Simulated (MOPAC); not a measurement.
# C2H4ClNSi (SMILES C=C1N[SiH]1Cl): AM1

What is the vertical ionisation energy of C2H4ClNSi at AM1? 

Program for the calculation: MOPAC 23.2.5.

10 further runs of the same task are left out: 10 set aside as unsound or not needed.

**1. Starting point**

The species is C2H4ClNSi (9 atoms), meant as a singlet with charge 0. SMILES: `C=C1N[SiH]1Cl`. The shape was relaxed beforehand at AM1.

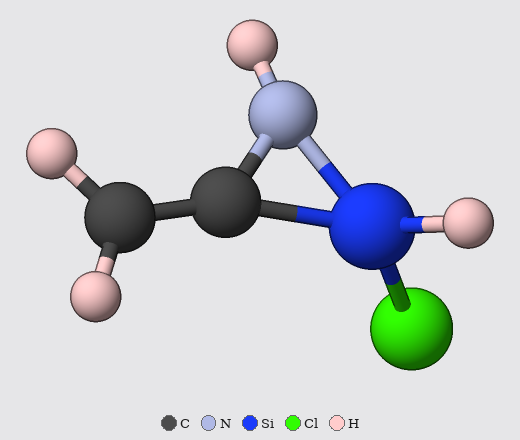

The structure, seen from a chosen angle (carbon dark grey, nitrogen light blue, silicon blue, chlorine green, hydrogen pink).

**2. Vibrational wavenumbers at AM1**

c2h4clnsi.mop reads:

```
AM1 FORCE THERMO(200,600,200) THREADS=1 AUX(PRECISION=6)
C2H4ClNSi

C 1.473622 1 0.027319 1 -0.884483 1
C 0.375736 1 -0.007989 1 -0.140953 1
N -0.530933 1 -0.991882 1 0.235784 1
Si -0.988193 1 0.492487 1 0.893758 1
Cl -2.570202 1 1.479906 1 0.057338 1
H 2.034897 1 0.959333 1 -1.021372 1
H 1.881838 1 -0.852540 1 -1.398059 1
H -0.612560 1 -1.906670 1 -0.083256 1
H -0.925440 1 0.793272 1 2.308725 1
```

Launch:

```bash
mopac c2h4clnsi.mop
```

c2h4clnsi.out, cut to the lines that bear on the results:

```text
MOPAC v23.2.5
AM1 CALCULATION RESULTS
[...]
           Empirical Formula: C2 H4 N Si Cl  =     9 atoms
      MOLECULAR POINT GROUP   :   C1
[...]
 DIPOLE           X         Y         Z       TOTAL
 POINT-CHG.     1.221    -0.947     1.580     2.210
 HYBRID        -0.779     1.333    -0.218     1.560
 SUM            0.442     0.386     1.362     1.483
          GRADIENT NORM =   0.00568
[...]
          ZERO POINT ENERGY      36.541 KCAL/MOL
[...]
 FREQUENCY           104.00         C 1 -- C 2         +24.3% (367.0%)      0.0%
[...]
 FREQUENCY           191.98         N 3 -- Si4         +19.3% (160.4%)      0.7%
[...]
 FREQUENCY          2256.87         Si4 -- H 9         +99.2% (100.0%)    100.0%
[...]
 FREQUENCY          3178.44         C 1 -- H 7         +62.1% ( 80.9%)     98.9%
[...]
 FREQUENCY          3218.33         C 1 -- H 6         +63.0% ( 78.6%)     97.5%
[...]
 FREQUENCY          3634.58         N 3 -- H 8         +98.1% (100.0%)    100.0%
[...]
   TEMP. (K)   PARTITION FUNCTION   H.O.F.    ENTHALPY  HEAT CAPACITY ENTROPY
                                   KCAL/MOL   CAL/MOLE    CAL/K/MOL  CAL/K/MOL
 298.00  VIB.     0.1045D+02                  2084.8288    15.2849    11.6588
         ROT.     0.1770D+06                   888.2803     2.9808    26.9943
         INT.     0.1850D+07                  2973.1091    18.2657    38.6531
         TRA.     0.1049D+28                  1480.4672     4.9680    39.8782
         TOT.                       -3.249    4453.5763    23.2337    78.5313
 200.00  VIB.     0.3463D+01                   834.2516    10.0320     6.6396
         ROT.     0.9733D+05                   596.1613     2.9808    25.8057
[...]
           FORCE CONSTANT IN CARTESIAN COORDINATES (Millidynes/A)
    ATOM   CHEMICAL       X               Y               Z
   NUMBER   SYMBOL  FORCE CONSTANT  FORCE CONSTANT  FORCE CONSTANT
      1       C       14.916845        8.713257        1.868188
      2       C       17.579278        5.818349        1.287835
      3       N        6.686352       15.646604        0.576055
      4      Si        4.130174        5.204660        3.237967
      5      Cl        0.415652        0.318724        1.399810
      6       H        2.158025        4.306739        0.332105
      7       H        2.314506        4.106930        0.322270
      8       H        0.789533        7.219619        0.203940
      9       H        0.912721        0.643088        1.854620
[...]
 * JOB ENDED NORMALLY *
[...]
```

It took 0.08 s on 1 thread of Intel Xeon 6975P-C (Granite Rapids), shared host.

**3. The doublet cation: a single-point energy at AM1**

job.mop reads:

```
AM1 DISP UHF CHARGE=1 1SCF THREADS=1 AUX(PRECISION=6)
C2H4ClNSi, AM1

C      1.473622 1     0.027319 1    -0.884483 1
C      0.375736 1    -0.007989 1    -0.140953 1
N     -0.530933 1    -0.991882 1     0.235784 1
Si    -0.988193 1     0.492487 1     0.893758 1
Cl    -2.570202 1     1.479906 1     0.057338 1
H      2.034897 1     0.959333 1    -1.021372 1
H      1.881838 1    -0.852540 1    -1.398059 1
H     -0.612560 1    -1.906670 1    -0.083256 1
H     -0.925440 1     0.793272 1     2.308725 1
```

Launch:

```bash
mopac job.mop
```

job.out, cut to the lines that bear on the results:

```text
MOPAC v23.2.5
AM1 CALCULATION RESULTS
[...]
           Empirical Formula: C2 H4 N Si Cl  =     9 atoms
      MOLECULAR POINT GROUP   :   C1
[...]
     SCF FIELD WAS ACHIEVED
[...]
                              SUM =        184.09201 KCAL/MOL = FINAL HEAT OF FORMATION
          TOTAL ENERGY            =       -967.55814 EV
          ELECTRONIC ENERGY       =      -2753.09139 EV
          CORE-CORE REPULSION     =       1785.53324 EV
          COSMO AREA              =        133.07 SQUARE ANGSTROMS
          COSMO VOLUME            =        122.27 CUBIC ANGSTROMS
          IONIZATION POTENTIAL    =         16.187099 EV
          ALPHA SOMO LUMO (EV)    =        -16.187 -5.807
          BETA  SOMO LUMO (EV)    =        -16.306 -7.423
          NO. OF ALPHA ELECTRONS  =         14
          NO. OF BETA  ELECTRONS  =         13
          MOLECULAR WEIGHT        =        105.5988         POINT GROUP:  C1
[...]
              NET ATOMIC CHARGES AND DIPOLE CONTRIBUTIONS
  ATOM NO.   TYPE          CHARGE      No. of ELECS.   s-Pop       p-Pop
    1          C           0.040388        3.9596     1.25930     2.70031
    2          C          -0.380918        4.3809     1.31438     3.06654
    3          N          -0.312317        5.3123     1.56291     3.74941
    4         Si           1.357390        2.6426     0.79617     1.84645
    5         Cl          -0.196650        7.1967     1.98123     5.21542
    6          H           0.186154        0.8138     0.81385
    7          H           0.167621        0.8324     0.83238
    8          H           0.266174        0.7338     0.73383
    9          H          -0.127841        1.1278     1.12784
 DIPOLE           X         Y         Z       TOTAL
 POINT-CHG.     4.125    -1.781     1.127     4.632
 HYBRID         0.727    -1.630    -1.078     2.085
 SUM            4.852    -3.410     0.049     5.931
[...]
                    (S**2)  =    0.819628
[...]
 * JOB ENDED NORMALLY *
[...]
```

It took 0.04 s on 1 thread of Intel Xeon 6975P-C (Granite Rapids), shared host.

**4. What came out**

Level: AM1.

| quantity | value |
| --- | --- |
| run 2, AM1: heat of formation | -3.2 kcal/mol |
| run 2, AM1: lowest harmonic wavenumber | 104 cm⁻¹ |
| run 2, AM1: highest harmonic wavenumber | 3635 cm⁻¹ |
| run 2, AM1: zero-point energy | 152.9 kJ/mol |
| doublet cation: total energy | -35.55711 Eh |
| doublet cation: HOMO energy (over α and β) | -16.19 eV |
| doublet cation: LUMO energy (over α and β) | -7.42 eV |
| doublet cation: heat of formation | 184.1 kcal/mol |
| doublet cation: ⟨S²⟩ | 0.820 |
| vertical ionisation energy (to the doublet cation) | 8.124 eV |

In words: The vertical ionisation energy comes to 8.12 eV (784 kJ/mol). All 21 modes (run 2, AM1) are real, so the shape is a minimum at this level.
